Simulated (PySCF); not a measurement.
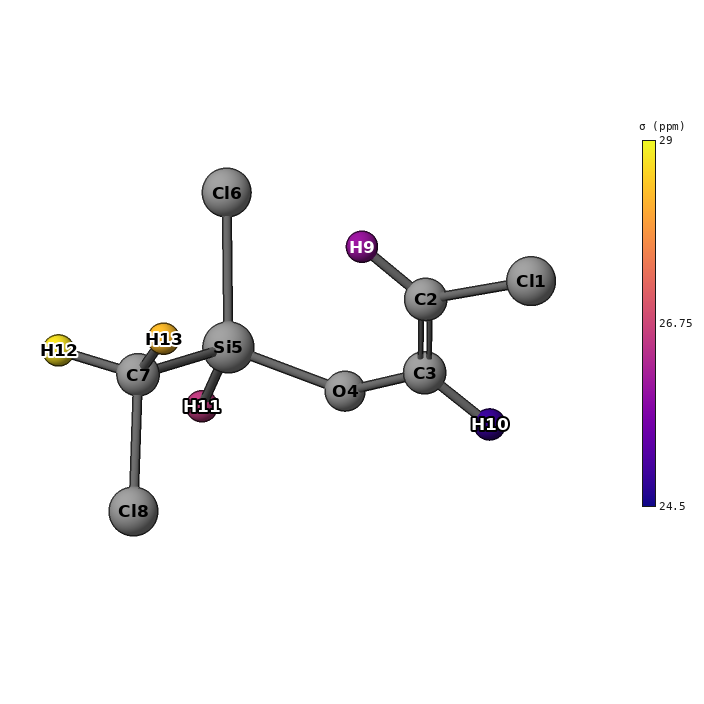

Atoms are coloured by their isotropic NMR shieldings (H only, the others grey). The geometry was computed by an optimisation with GFN2-xTB. No frequency run is at hand to confirm it as a minimum. Method: GIAO PBE0/pcSseg-1 NMR shielding, non-relativistic, gas phase (PySCF 2.14.0).

> Which H atom is the most shielded (lowest chemical shift)?

H12 (28.76 ppm).

> Which H atom is the least shielded (highest chemical shift)?

H10 (24.89 ppm).

> How wide is the range of H shifts?

3.87 ppm.

List the isotropic NMR shieldings of the H atoms.

```csv
atom,σ (ppm)
H9,25.98
H10,24.89
H11,26.59
H12,28.76
H13,28.33
```

The geometry is semi-empirical. Around Si such bond lengths and angles can be off by a tenth of an ångström or more and by several degrees, and values that hang on the shape move with them.

Run time: the PBE0/pcSseg-1 NMR shielding run behind this (13 atoms in its input) took 50 s of wall time on one thread of Arm Neoverse V2, with a peak memory of 0.83 GiB. The host was shared with other jobs.
